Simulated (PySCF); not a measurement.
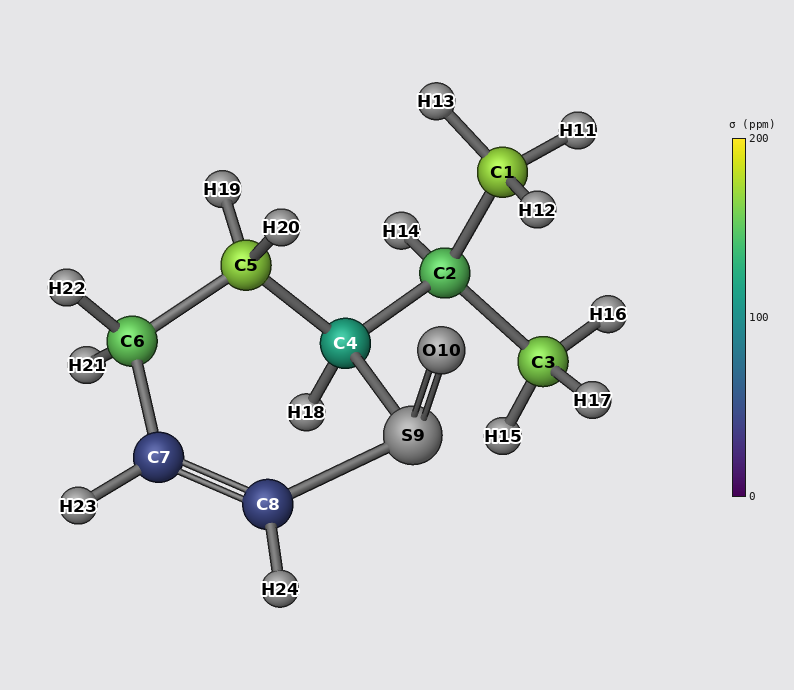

Atoms are coloured by their isotropic NMR shieldings (C only, the others grey). The computed structure is the end point of a GFN2-xTB optimisation. No frequency run is at hand to confirm it as a minimum. Method: GIAO PBE0/pcSseg-1 NMR shielding, non-relativistic, gas phase (PySCF 2.14.0).

List the isotropic NMR shieldings of the C atoms.

| atom | σ (ppm) |
| --- | --- |
| C1 | 168.9 |
| C2 | 150.2 |
| C3 | 161.7 |
| C4 | 119.6 |
| C5 | 167.3 |
| C6 | 153.2 |
| C7 | 44.1 |
| C8 | 43.8 |

Timing: the PBE0/pcSseg-1 NMR shielding run behind this (24 atoms in its input) took 65 s (wall time) on one thread (processor not recorded).
